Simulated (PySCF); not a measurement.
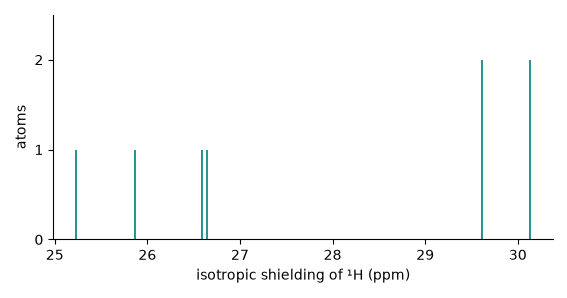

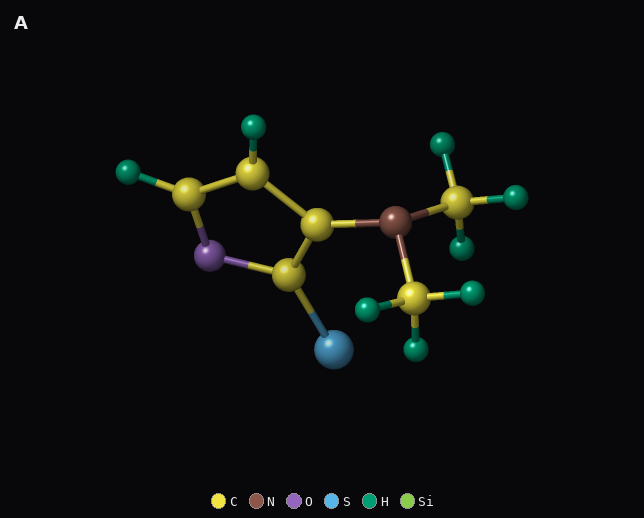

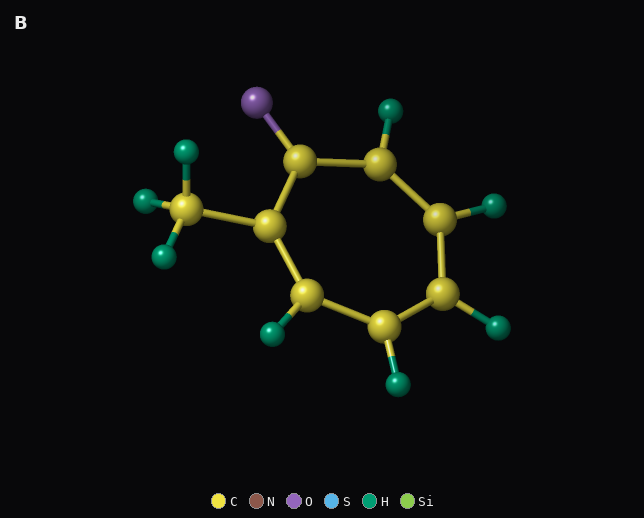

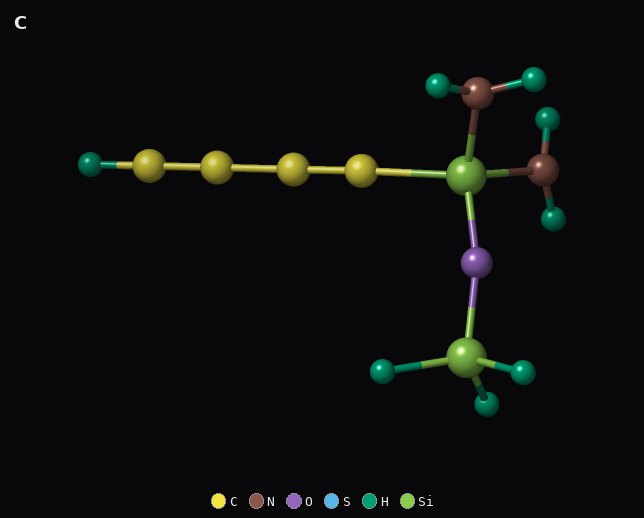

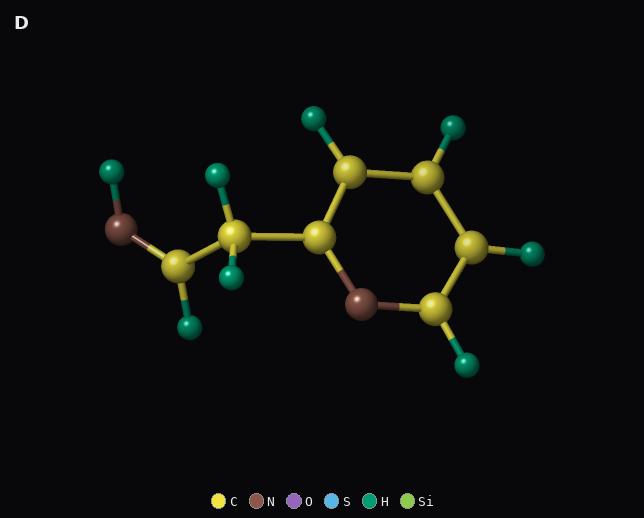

The sticks are computed shieldings of one of the molecules, for one fixed geometry (GFN2-xTB) with near-equal lines merged to their mean. Low shielding means a high chemical shift. Method: GIAO PBE0/pcSseg-1 NMR shielding, non-relativistic, gas phase (PySCF 2.14.0).

Which molecule gives this pattern?

Answer. A, `CN(C)c1ccoc1[S-]`. Its 8 H atoms give lines at 25.23, 25.87, 26.59, 26.65, 29.61 (2 atoms), 30.13 (2 atoms) ppm.

The geometry is semi-empirical. Around Si such bond lengths and angles can be off by a tenth of an ångström or more and by several degrees, and values that hang on the shape move with them.

Run times: 4 timed runs behind this (PBE0/pcSseg-1 NMR shielding; inputs of 17 atoms) needed 27 to 36 s of wall time each, on one thread (processor not recorded).
